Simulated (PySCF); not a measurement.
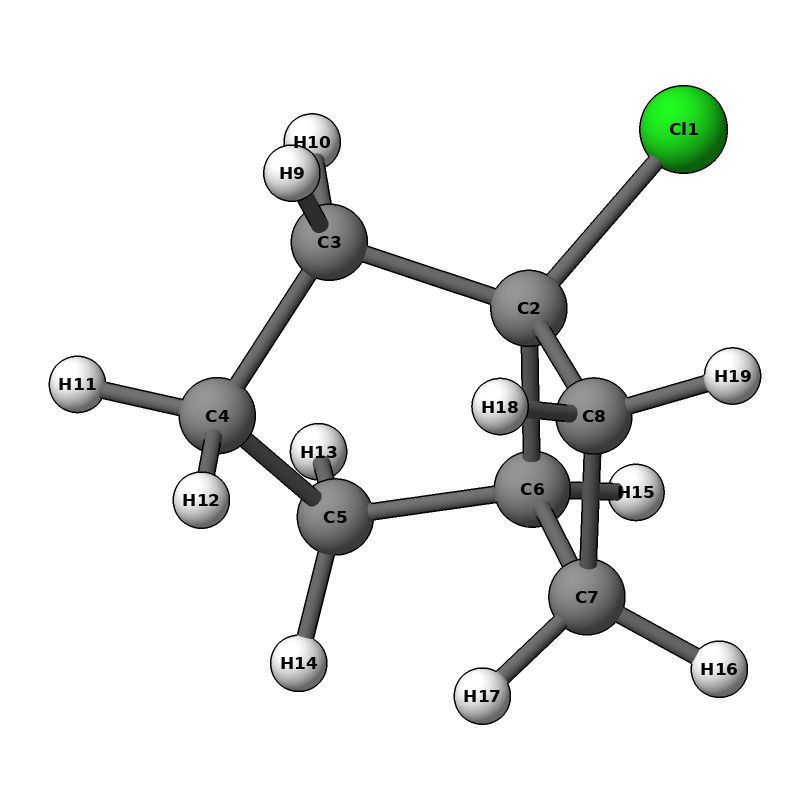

The questions are on isotropic NMR shieldings of the H atoms. The geometry was computed by an optimisation with PBE0-D3(BJ)/def2-SVP. No frequency run is at hand to confirm it as a minimum. Level of theory: GIAO PBE0/pcSseg-1 NMR shielding, non-relativistic, IEF-PCM chloroform (PySCF 2.14.0).

Give the isotropic NMR shieldings of the H atoms atom by atom.

```
atom  σ (ppm)
  H9    29.35
 H10    29.59
 H11    29.47
 H12    29.48
 H13    29.53
 H14    29.83
 H15    28.66
 H16    28.99
 H17    30.11
 H18    29.08
 H19    28.80
```

The PBE0/pcSseg-1 NMR shielding run behind this (19 atoms in its input) took 56 s of wall time on one thread of Arm Neoverse N1, with a peak memory of 1 GiB. The host was shared, so the time is rough.
